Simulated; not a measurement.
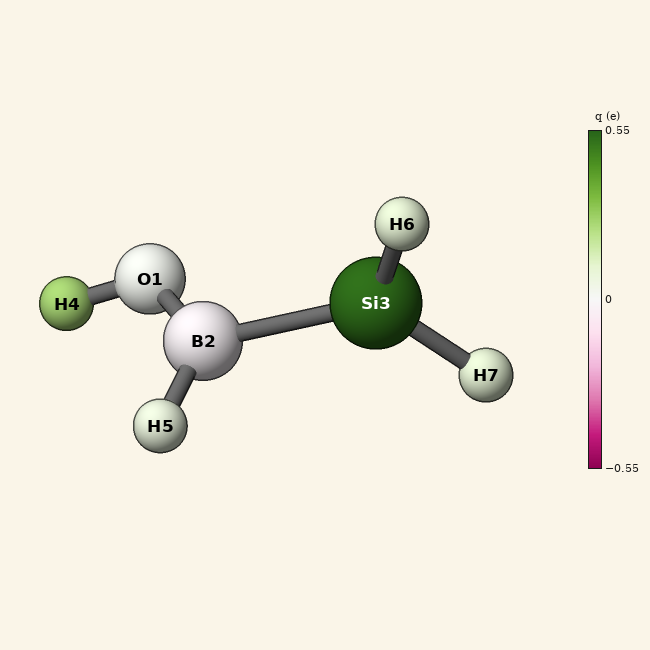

Atoms are coloured by their Mulliken charges. The species has charge +1 and is a spin singlet. The computed structure is the end point of a PBE-D4/def2-SVP optimisation. No frequency run is at hand to confirm it as a minimum. Level of theory: RKS PBE-D4/def2-SVP.

> Which atom carries the highest charge (most positive or least negative)?

Si3 (0.52 e).

> And the lowest?

B2 (−0.03 e).

Give the Mulliken charges atom by atom.

```
atom  value (e)
  O1       0.02
  B2      −0.03
 Si3       0.52
  H4       0.24
  H5       0.07
  H6       0.09
  H7       0.09
```

Mulliken values depend strongly on the basis set and can even reverse the polarity of a bond.

Timing: the run behind this (7 atoms in its input) took 11 s of wall time on 2 threads of Arm Neoverse V2. The host was shared, and the program was a development build.
